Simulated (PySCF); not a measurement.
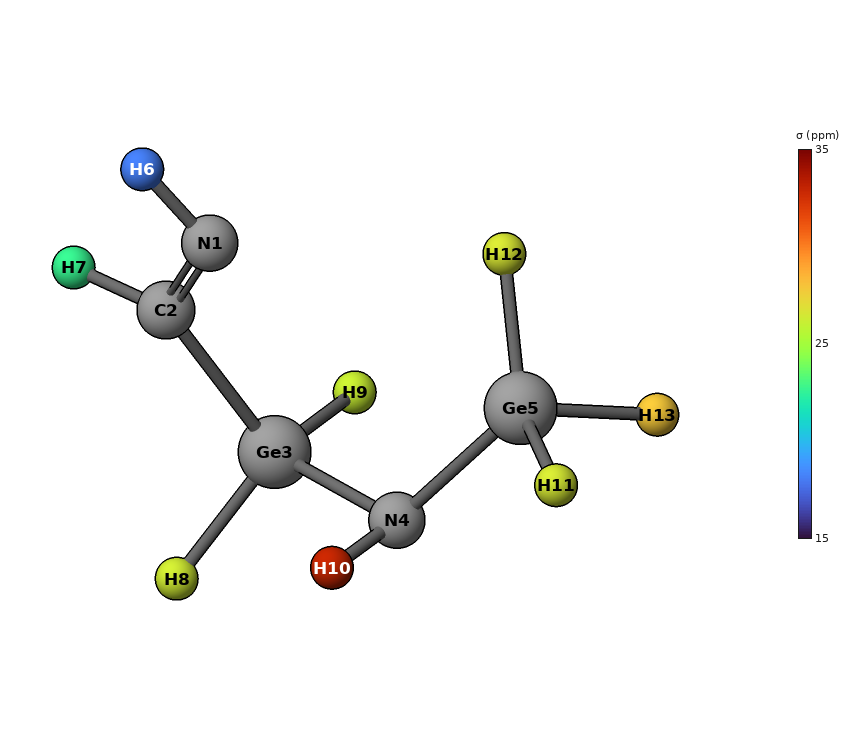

Atoms are coloured by their isotropic NMR shieldings (H only, the others grey). Geometry: a frame of a GFN2-xTB molecular-dynamics simulation, not a minimum. Method: GIAO PBE0/pcSseg-1 NMR shielding, non-relativistic, gas phase (PySCF 2.14.0).

Question: Which H atom is the most shielded (lowest chemical shift)?

Answer: H10 (32.88 ppm).

Question: Which H atom is the least shielded (highest chemical shift)?

Answer: H6 (18.17 ppm).

Question: How wide is the range of H shifts?

Answer: 14.71 ppm.

Give the isotropic NMR shieldings of the H atoms atom by atom.

| atom | σ (ppm) |
| --- | --- |
| H6 | 18.17 |
| H7 | 22.70 |
| H8 | 26.38 |
| H9 | 26.12 |
| H10 | 32.88 |
| H11 | 26.56 |
| H12 | 26.61 |
| H13 | 27.82 |

Run time: the PBE0/pcSseg-1 NMR shielding run behind this (13 atoms in its input) needed 48 s on one thread (processor not recorded).
